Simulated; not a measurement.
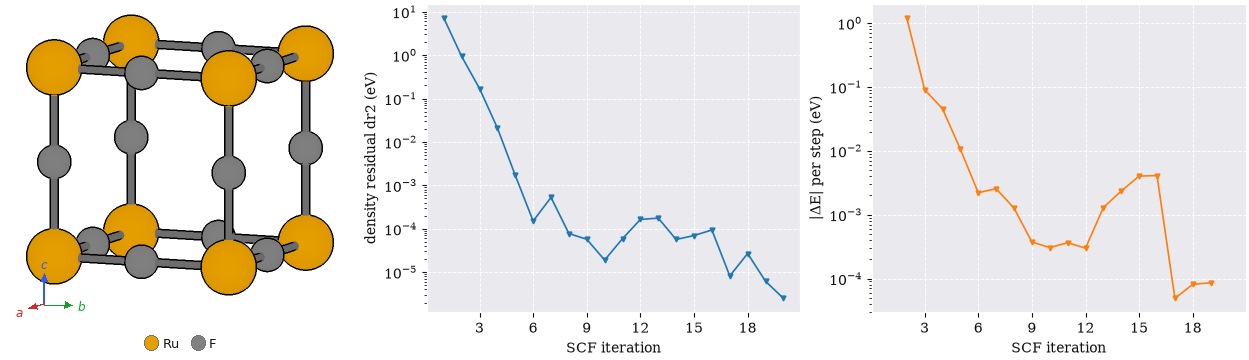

Beside the plot: the structure in its conventional cell.

The plot shows the SCF iterations of a calculation: density residual dr2, step-to-step change of the Harris–Foulkes energy. Energy differences below 3 × 10⁻⁶ eV aren't drawn.

RuF3 (4 atoms in the cell), run with an electronic-structure code.

```
crystal:
  lattice:
    - [4.0277621223, 0.0, 0.0]
    - [0.0, 4.0277621223, 0.0]
    - [0.0, 0.0, 4.0277621223]
  atoms:
    - { symbol: Ru, position: [0.0, 0.0, 0.0], spin: 1.0, spin_axis: [0, 0, 1] }
    - { symbol: F, position: [0.5, 0.0, 0.0] }
    - { symbol: F, position: [0.0, 0.0, 0.5] }
    - { symbol: F, position: [0.0, 0.5, 0.0] }
basis:
  ecutwfc: 420
  ecutrho_ratio: 6
kpoints:
  mp_grid: { grid: [8, 8, 8] }
hamiltonian:
  xc: pbe
  pseudopotentials: { kind: paw_fr }
scf:
  occupations: { method: gaussian, width: 0.05 }
output:
  forces: true
  stress: true
  write_density: true
  write_potential: true
  elf: true
  volumetric_format: npy
magnetization:
  noncollinear: true
  spin_orbit: true
```

Run as:
```bash
dft run input.yaml --threads 2 --pin off --max-ram 2662MiB --backend cpu --events-out ev --progress --plain --runs-dir out
```

**How did this run end?**

It was still iterating, at step 20, when the time limit ended it. The residual is still falling at the last step (down to 2.5 × 10⁻⁶). The program keeps the magnetisation out of the quasi-Newton mixer until iteration 5 and then restarts the mixer with it.

**What is the residual at the start and at the end?**

It starts near 7 and ends near 3 × 10⁻⁶ eV.

The run behind this (4 atoms in its input) was stopped at its time limit after 62 s of wall time on 2 threads of Arm Neoverse V2, with a peak memory of 0.72 GiB. The host was shared, and the program was a development build.
